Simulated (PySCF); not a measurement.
The calculation's input:

```
{"job": {"kind": "inter", "xc": "PBE0", "basis": "def2-SVPD", "disp": "d3bj", "pairs": false}, "charge": -1, "multiplicity": 2, "parts": [{"atoms": "0-10", "charge": -1, "multiplicity": 2}, {"atoms": "11-14", "charge": 0, "multiplicity": 1}]}
C     -0.732116     1.152935    -0.502045
C     -0.549786    -0.035796     0.424262
S     -0.820717     0.181736     2.091008
C      0.098901    -1.176333    -0.137308
Se     2.276834    -0.932699    -0.369012
H     -1.148074     1.995659     0.053385
H     -1.404603     0.922745    -1.338642
H      0.232845     1.460546    -0.928679
H     -0.128820    -1.387815    -1.181108
H      0.034883    -2.075419     0.468257
H      2.413643    -0.283419     0.925119
N      1.361167    -1.779790     3.240936
H      0.542241    -1.192578     2.993601
H      2.164509    -1.188574     3.065805
H      1.381618    -2.509272     2.538910
```

Command:

```sh
OMP_NUM_THREADS=1 python cluster_run.py task.json out
```

Geometry: GFN1-xTB.

The calculation used PBE0-D3(BJ)/def2-SVPD, SCF density, gas phase (PySCF 2.14.0).

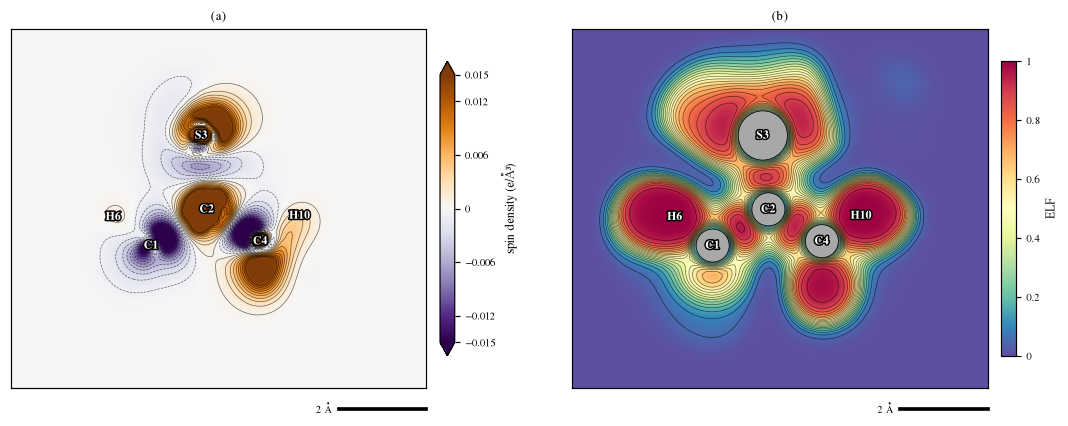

C$_{3}$H$_{6}$SSe···NH$_{3}$ (SMILES C[C]([S-])C[SeH].N) (charge −1, doublet). (a) spin density; (b) electron localisation function on the plane of atoms C2, C1 and H6. Grey discs cover the atomic cores in the ELF map.

**Read the bonding off the picture.**

- Atoms in the plane: C, S and H.
- C–C (1.43 Å): the ELF peaks at about 0.95 between the atoms; a covalent bond.
- C–S (1.70 Å): the ELF peaks at about 0.90 between the atoms: a covalent bond.
- C–C (1.52 Å): the ELF peaks at about 0.95 between the atoms (localised, covalent bonding).
- C–H (1.09 Å): the ELF climbs to about 1 towards the hydrogen, as it does in any bond to H: an ordinary covalent bond to hydrogen.
- The ELF also peaks beside S3, away from the bonds: non-bonding electrons, paired or unpaired.
- The unpaired spin (1 electron) lies mostly on C2 (about 0.3), S3 (about 0.3) and Se5 (about 0.3), in electrons by Hirshfeld's partition.

Time and hardware: the PySCF run behind this (15 atoms in its input) needed 2 min of wall time on one thread of Arm Neoverse V1, with a peak memory of 0.8 GiB. The host was shared with other jobs.
